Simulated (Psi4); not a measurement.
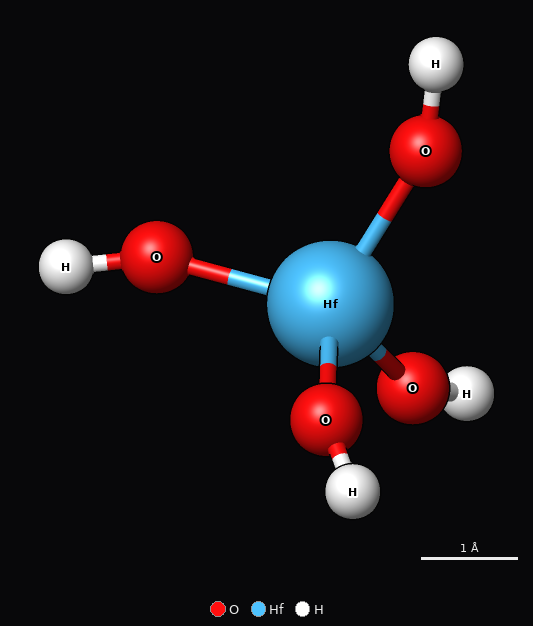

**Figure 1.** The input geometry (ball-and-stick view, seen at a tilt). Sticks mark near contacts.

# Run report: HfH₄O₄, energy and gradient calculation (part 1 of 2)

The run: energy and gradient calculation of HfH₄O₄, multiplicity 3. Method and program: M06-2X/def2-SVP, UKS, core potentials def2 (Psi4 1.11).

The geometry is that of the parent species in another charge or spin state. The geometry comes from this level: PBE0-D4/def2-TZVP.

### The input (h4hfo4.json)
```
{
 "schema_name": "qcschema_input",
 "schema_version": 1,
 "molecule": {
  "schema_name": "qcschema_molecule",
  "schema_version": 2,
  "symbols": ["O", "Hf", "O", "O", "O", "H", "H", "H", "H"],
  "geometry": [-0.87962972, 0.17617917, 3.5444837, -5.669e-05, -5.669e-05, -7.559e-05, 3.55699369, 0.73064371, -0.42690803, -0.70545366, -3.36017871, -1.25734817, -1.97215598, 2.45314797, -1.86056765, -1.22832198, -0.48278723, 5.17941805, 4.98358574, 1.75485637, -0.8073099, -0.40360771, -4.84155392, -2.22857292, -3.35135369, 3.56976824, -2.1431006],
  "molecular_charge": 0,
  "molecular_multiplicity": 3,
  "fix_symmetry": "c1"
 },
 "driver": "gradient",
 "model": {
  "method": "m06-2x",
  "basis": "def2-SVP"
 },
 "keywords": {
  "reference": "uks",
  "puream": true,
  "e_convergence": 1e-09,
  "d_convergence": 1e-08,
  "scf_type": "pk",
  "dft_radial_points": 99,
  "dft_spherical_points": 590,
  "maxiter": 100
 }
}
```

Command:
```bash
psi4 --qcschema h4hfo4.json -n 1 --memory 2200MB
```

### What the program printed
```
Psi4 1.11 release

gradient() will perform analytic gradient computation.

   => Loading Basis Set <=

    Name: DEF2-SVP
    Role: ORBITAL
    Keyword: BASIS

    !!!  WARNING: ECP capability is in beta. Please check occupations closely.  !!!

         ---------------------------------------------------------
                                   SCF
                              UKS Reference
                        1 Threads,   2098 MiB Core
         ---------------------------------------------------------

  ==> Geometry <==

    Molecular point group: c1
    Full point group: C1

    Geometry (in Bohr), charge = 0, multiplicity = 3:

       Center              X                  Y                   Z               Mass
    ------------   -----------------  -----------------  -----------------  -----------------
         O           -0.879573960791     0.176232567031     3.544558732206    15.994914619570
         HF          -0.000000930791    -0.000003292969    -0.000000557794   179.946557000000
         O            3.557049449209     0.730697107031    -0.426832997794    15.994914619570
         O           -0.705397900791    -3.360125312969    -1.257273137794    15.994914619570
         O           -1.972100220791     2.453201367031    -1.860492617794    15.994914619570
         H           -1.228266220791    -0.482733832969     5.179493082206     1.007825032230
         H            4.983641499209     1.754909767031    -0.807234867794     1.007825032230
         H           -0.403551950791    -4.841500522969    -2.228497887794     1.007825032230
         H           -3.351297930791     3.569821637031    -2.143025567794     1.007825032230

  Running in c1 symmetry.

  Rotational constants: A =      0.09341  B =      0.09341  C =      0.09232 [cm^-1]
  Rotational constants: A =   2800.48552  B =   2800.40009  C =   2767.62359 [MHz]
  Nuclear repulsion =  209.799067305455594

  Charge       = 0
  Multiplicity = 3
  Electrons    = 48
  Nalpha       = 25
  Nbeta        = 23

  ==> Algorithm <==

  SCF Algorithm Type is PK.
  DIIS enabled.
  MOM disabled.
  Fractional occupation disabled.
  Guess Type is SAD.
  Energy threshold   = 1.00e-09
  Density threshold  = 1.00e-08
  Integral threshold = 1.00e-12

  ==> Primary Basis <==

  Basis Set: DEF2-SVP
    Blend: DEF2-SVP
    Number of shells: 48
    Number of basis functions: 108
    Number of Cartesian functions: 117
    Spherical Harmonics?: true
    Max angular momentum: 3

  Core potential: DEF2-SVP
    Number of shells: 4
    Number of ECP primitives: 10
    Number of ECP core electrons: 60
    Max angular momentum: 3

  ==> DFT Potential <==

   => LibXC <=

    Version 7.1.2

   => Composite Functional: M06-2X <=

    Deriv               =              1
    GGA                 =           TRUE
    Meta                =           TRUE

    Exchange Hybrid     =           TRUE
    MP2 Hybrid          =          FALSE

   => Exchange Functionals <=

    1.0000   XC_HYB_MGGA_X_M06_2X

   => Exact (HF) Exchange <=

    0.5400               HF

   => Correlation Functionals <=

    1.0000   XC_MGGA_C_M06_2X

   => LibXC Density Thresholds  <==

    XC_MGGA_C_M06_2X:  1.00E-12
    XC_HYB_MGGA_X_M06_2X:  1.00E-15

   => Molecular Quadrature <=

    Radial Scheme          =       TREUTLER
    Pruning Scheme         =           NONE
    Nuclear Scheme         =       TREUTLER

    Blocking Scheme        =         OCTREE
    BS radius alpha        =              1
    Pruning alpha          =              1
    Radial Points          =             99
    Spherical Points       =            590
    Total Points           =         504298
    Total Blocks           =           3624
    Max Points             =            256
    Max Functions          =            105
    Weights Tolerance      =       1.00E-15

  ==> Integral Setup <==

  Using in-core PK algorithm.
   Calculation information:
      Number of atoms:                   9
      Number of AO shells:              48
      Number of primitives:             87
      Number of atomic orbitals:       117
      Number of basis functions:       108

      Integral cutoff                 1.00e-12
      Number of threads:                 1

  Performing in-core PK
  Using 34650882 doubles for integral storage.
  We computed 574246 shell quartets total.
  Whereas there are 692076 unique shell quartets.

  ==> DiskJK: Disk-Based J/K Matrices <==

    J tasked:                  Yes
    K tasked:                  Yes
    wK tasked:                  No
    Memory [MiB]:             1037
    Schwarz Cutoff:          1E-12

  Cached 20.0% of DFT collocation blocks in 0.517 [GiB].

  Minimum eigenvalue in the overlap matrix is 8.2240255425E-03.
  Reciprocal condition number of the overlap matrix is 1.9295219873E-03.
    Using symmetric orthogonalization.

  ==> Pre-Iterations <==

  SCF Guess: Superposition of Atomic Densities via on-the-fly atomic UHF (no occupation information).

   -------------------------
    Irrep   Nso     Nmo
   -------------------------
     A        108     108
   -------------------------
    Total     108     108
   -------------------------

  ==> Iterations <==

                        Total Energy        Delta E     RMS |[F,P]|

   @UKS iter SAD:  -349.59083432826753   -3.49591e+02   0.00000e+00
   @UKS iter   1:  -350.35610914548465   -7.65275e-01   9.83941e-03 ADIIS/DIIS
   @UKS iter   2:  -349.31165000016887    1.04446e+00   1.72959e-02 ADIIS/DIIS
   @UKS iter   3:  -350.74958164669891   -1.43793e+00   4.01223e-03 ADIIS/DIIS
   @UKS iter   4:  -350.83429906144698   -8.47174e-02   7.91694e-04 ADIIS/DIIS
   @UKS iter   5:  -350.83826565729794   -3.96660e-03   5.74598e-04 ADIIS/DIIS
   @UKS iter   6:  -350.84039705968695   -2.13140e-03   2.30306e-04 ADIIS/DIIS
   @UKS iter   7:  -350.84154672700123   -1.14967e-03   1.55266e-04 ADIIS/DIIS
   @UKS iter   8:  -350.84247024220173   -9.23515e-04   1.68081e-04 ADIIS/DIIS
   @UKS iter   9:  -350.84309307814794   -6.22836e-04   1.68256e-04 ADIIS/DIIS
   @UKS iter  10:  -350.84360364750057   -5.10569e-04   1.52130e-04 ADIIS/DIIS
   @UKS iter  11:  -350.84462733848790   -1.02369e-03   6.60661e-05 DIIS
   @UKS iter  12:  -350.84492532153831   -2.97983e-04   3.44599e-05 DIIS
   @UKS iter  13:  -350.84501505570012   -8.97342e-05   1.43368e-05 DIIS
   @UKS iter  14:  -350.84502715334810   -1.20976e-05   1.61360e-05 DIIS
   @UKS iter  15:  -350.84503589939965   -8.74605e-06   1.16082e-05 DIIS
   @UKS iter  16:  -350.84503981025625   -3.91086e-06   6.36056e-06 DIIS
   @UKS iter  17:  -350.84504288104716   -3.07079e-06   5.51374e-06 DIIS
   @UKS iter  18:  -350.84504617921453   -3.29817e-06   5.72314e-06 DIIS
   @UKS iter  19:  -350.84504966504750   -3.48583e-06   5.22610e-06 DIIS
   @UKS iter  20:  -350.84506175284326   -1.20878e-05   6.81708e-06 DIIS
   @UKS iter  21:  -350.84508386431548   -2.21115e-05   4.40893e-06 DIIS
   @UKS iter  22:  -350.84509481628834   -1.09520e-05   3.86296e-06 DIIS
   @UKS iter  23:  -350.84509980481397   -4.98853e-06   2.98644e-06 DIIS
   @UKS iter  24:  -350.84511148450923   -1.16797e-05   3.35456e-06 DIIS
   @UKS iter  25:  -350.84511183391203   -3.49403e-07   1.39164e-06 DIIS
   @UKS iter  26:  -350.84511249341369   -6.59502e-07   1.47627e-06 DIIS
   @UKS iter  27:  -350.84511256241035   -6.89967e-08   2.24881e-07 DIIS
   @UKS iter  28:  -350.84511256405830   -1.64795e-09   3.19166e-07 DIIS
   @UKS iter  29:  -350.84511256529731   -1.23902e-09   9.35656e-08 DIIS
   @UKS iter  30:  -350.84511256548922   -1.91903e-10   3.15884e-08 DIIS
   @UKS iter  31:  -350.84511256551963   -3.04112e-11   1.17099e-08 DIIS
   @UKS iter  32:  -350.84511256553156   -1.19371e-11   5.63902e-09 DIIS
  Energy and wave function converged.

  ==> Post-Iterations <==

   Electrons on quadrature grid:
      Nalpha   =   25.0000038883 ; deviation = 3.888e-06
      Nbeta    =   23.0000019313 ; deviation = 1.931e-06
      Ntotal   =   48.0000058196 ; deviation = 5.820e-06

   @Spin Contamination Metric:   8.795890989E-03
   @S^2 Expected:                2.000000000E+00
   @S^2 Observed:                2.008795891E+00
   @S   Expected:                1.000000000E+00
   @S   Observed:                1.000000000E+00

    Orbital Energies [Eh]
    ---------------------

    Alpha Occupied:

       1A    -19.807459     2A    -19.648585     3A    -19.632016
       4A    -19.627341     5A     -2.636170     6A     -1.471462
       7A     -1.453672     8A     -1.451900     9A     -1.234708
      10A     -1.082465    11A     -1.064660    12A     -1.056725
      13A     -0.720944    14A     -0.628668    15A     -0.595878
      16A     -0.584057    17A     -0.579569    18A     -0.558792
      19A     -0.441004    20A     -0.438332    21A     -0.422326
      22A     -0.411363    23A     -0.405024    24A     -0.391961
      25A     -0.106411

    Alpha Virtual:

      26A      0.019420    27A      0.022784    28A      0.030009
      29A      0.043334    30A      0.055518    31A      0.056635
      32A      0.074710    33A      0.081458    34A      0.135039
      35A      0.174246    36A      0.181025    37A      0.191353
      38A      0.196236    39A      0.216315    40A      0.226521
      41A      0.234996    42A      0.236619    43A      0.241144
      44A      0.617615    45A      0.640923    46A      0.655089
      47A      0.663872    48A      0.712811    49A      0.738414
      50A      0.745174    51A      0.833091    52A      0.842525
      53A      0.859987    54A      0.927879    55A      0.944404
      56A      0.966068    57A      1.009660    58A      1.021402
      59A      1.022751    60A      1.051745    61A      1.094961
      62A      1.110042    63A      1.123292    64A      1.146263
      65A      1.179574    66A      1.188484    67A      1.193828
      68A      1.202294    69A      1.254209    70A      1.303554
      71A      1.399057    72A      1.442717    73A      1.458226
      74A      1.504234    75A      1.541745    76A      1.571315
      77A      1.591387    78A      1.613845    79A      1.820424
      80A      1.869482    81A      1.875072    82A      1.933084
      83A      2.243872    84A      2.343158    85A      2.358760
      86A      2.376253    87A      2.544026    88A      2.554580
      89A      2.708477    90A      2.711974    91A      2.720968
      92A      2.742508    93A      2.746098    94A      2.760108
      95A      2.889376    96A      2.977862    97A      3.035364
      98A      3.052604    99A      3.075622   100A      3.117999
     101A      3.129554   102A      3.195810   103A      3.629778
     104A      3.755225   105A      3.767295   106A      3.819916
     107A     71.684020   108A    706.973321

    Beta Occupied:
```

The Psi4 run behind this (9 atoms in its input) took 2.4 min of wall time on one thread of AMD EPYC 9R45 (Zen 5). The host was shared with other jobs.
